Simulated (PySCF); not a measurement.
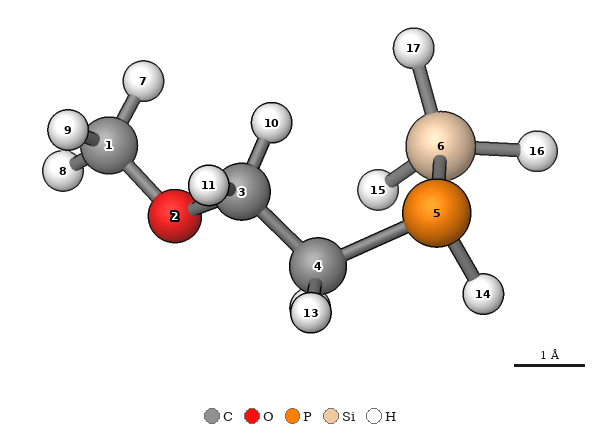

Fig. 1: The structure as given in the input (ball-and-stick view, seen at a tilt; atoms are numbered from 1 in the order of the input).

## Run report: C3H11OPSi, NMR shielding calculation

- system: C3H11OPSi
- method: GIAO PBE0/pcSseg-1 NMR shielding, non-relativistic, gas phase (PySCF 2.14.0)

The geometry comes from this level: GFN2-xTB, NEB image 5 of 0 to 8. It belongs to a series of runs on one base structure; here: NEB image 5 of 0 to 8. Figures and captions count atoms from 1; the log counts them from 0 in places.

**Input file**
```
{"job": {"kind": "nmr", "xc": "PBE0", "basis": "pcSseg-1", "pop": false}, "charge": 0, "multiplicity": 1}
C     -2.087600     1.549000     0.574900
O     -1.570300     0.561000    -0.276200
C     -0.902000    -0.469200     0.413300
C     -0.191500    -1.349000    -0.614400
P      1.548100    -1.756200    -0.077700
Si     2.482100     0.273600    -0.235200
H     -1.287800     2.012000     1.167200
H     -2.546400     2.301300    -0.063700
H     -2.842300     1.139400     1.257700
H     -0.171000    -0.027300     1.112800
H     -1.614800    -1.052900     1.015000
H     -0.173500    -0.810900    -1.564300
H     -0.728300    -2.288100    -0.765700
H      1.963600    -2.195700    -1.330900
H      1.795300     1.167000    -1.170800
H      3.869600     0.086900    -0.655700
H      2.450000     0.871100     1.103100
```

The first line tells a small driver script what to run in PySCF; the rest is the geometry in Å.

Machine: 1 CPU thread, shared host.

Launched with:
```bash
OMP_NUM_THREADS=1 python <driver script> task.json out
```

**What the program printed**
```
coarse grid: 14416 points
cycle   1  E = -826.3440716706  dE =  3.743e-01  |g| = 5.309e-01  |ddm| = 3.489e+00
cycle   2  E = -826.2876204745  dE =  5.645e-02  |g| = 7.718e-01  |ddm| = 1.130e+00
cycle   3  E = -826.3987288509  dE = -1.111e-01  |g| = 6.353e-02  |ddm| = 7.276e-01
cycle   4  E = -826.3993584950  dE = -6.296e-04  |g| = 2.594e-02  |ddm| = 6.927e-02
cycle   5  E = -826.3995207089  dE = -1.622e-04  |g| = 6.329e-03  |ddm| = 3.045e-02
cycle   6  E = -826.3995303570  dE = -9.648e-06  |g| = 2.144e-03  |ddm| = 8.502e-03
final grid: 127776 points
cycle   7  E = -826.4456263461  dE = -1.996e-05  |g| = 1.191e-02  |ddm| = 2.527e-02
cycle   8  E = -826.4455992438  dE =  2.710e-05  |g| = 1.677e-02  |ddm| = 1.962e-02
cycle   9  E = -826.4456551900  dE = -5.595e-05  |g| = 1.153e-03  |ddm| = 1.170e-02
cycle  10  E = -826.4456554861  dE = -2.960e-07  |g| = 1.507e-04  |ddm| = 1.251e-03
cycle  11  E = -826.4456554903  dE = -4.288e-09  |g| = 7.717e-05  |ddm| = 2.577e-04
cycle  12  E = -826.4456554919  dE = -1.520e-09  |g| = 1.649e-05  |ddm| = 8.648e-05
cycle  13  E = -826.4456554919  dE = -5.980e-11  |g| = 2.823e-06  |ddm| = 1.879e-05
```

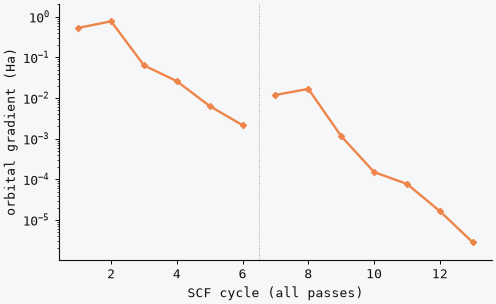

Fig. 2: Convergence of the self-consistent field: orbital gradient against the SCF cycle. The dotted line marks the change from a coarse to the final integration grid. The first 6 cycles use a coarse grid, the final grid takes over at cycle 7, and the field converges after 13 cycles in all.

```
converged SCF energy = -826.4456554919

GIAO shielding tensors (ppm)
atom      isotropic    diamagn.    paramagn.     s11        s22        s33       span
  0 C      125.766     244.217    -118.451     93.674     99.815    183.809     90.135
  1 O      301.030     397.993     -96.964    255.385    314.383    333.321     77.937
  2 C      111.502     248.041    -136.539     78.007     95.538    160.960     82.953
  3 C      165.272     252.572     -87.301    146.567    167.772    181.476     34.910
  4 P      532.185     966.676    -434.491    445.511    497.553    653.492    207.981
  5 Si     427.349     880.164    -452.815    378.358    436.596    467.093     88.735
  6 H       28.514      30.258      -1.744     24.444     27.199     33.900      9.455
  7 H       27.861      28.492      -0.631     23.999     25.135     34.449     10.449
  8 H       28.437      28.393       0.044     24.589     25.783     34.937     10.348
  9 H       29.056      33.870      -4.814     25.054     29.071     33.043      7.989
 10 H       27.807      31.320      -3.513     23.980     27.885     31.557      7.577
 11 H       29.504      32.795      -3.292     24.511     29.521     34.479      9.968
 12 H       29.498      30.734      -1.235     24.178     28.142     36.175     11.997
 13 H       29.375      30.028      -0.653     23.718     26.997     37.409     13.691
 14 H       27.610      30.008      -2.397     24.193     26.300     32.338      8.145
 15 H       27.672      28.973      -1.300     24.283     25.090     33.643      9.360
 16 H       27.690      29.669      -1.979     24.561     25.779     32.731      8.170
```

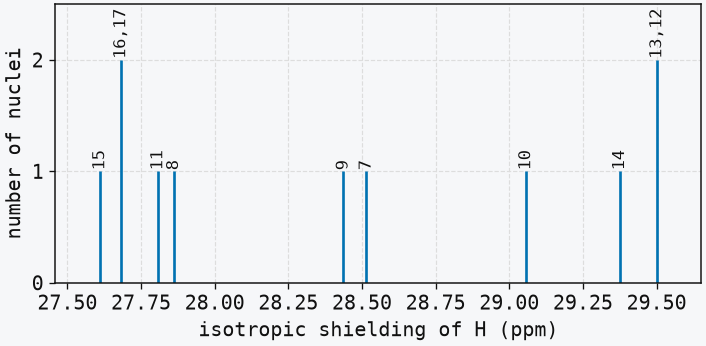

Fig. 3: Isotropic shieldings of the hydrogen nuclei in this fixed geometry, labelled by atom number; shielding grows to the right, so chemical shift grows to the left. The least shielded is H15 (27.6 ppm), the most shielded H12 (29.5 ppm).

**Summary**

```csv
quantity,value
outcome,converged
total energy,−826.445655 hartree
HOMO,−6.98 eV
LUMO,0.12 eV
dipole moment,1.01 D
"isotropic shielding, C",111.5 to 165.3 ppm
"isotropic shielding, O",301.0 ppm
"isotropic shielding, P",532.2 ppm
"isotropic shielding, Si",427.3 ppm
"isotropic shielding, H",27.6 to 29.5 ppm
wall time,52 s
peak memory,0.88 GiB
```

Hardware: one thread of Intel Xeon at 2.5 GHz. The machine was shared with other jobs.
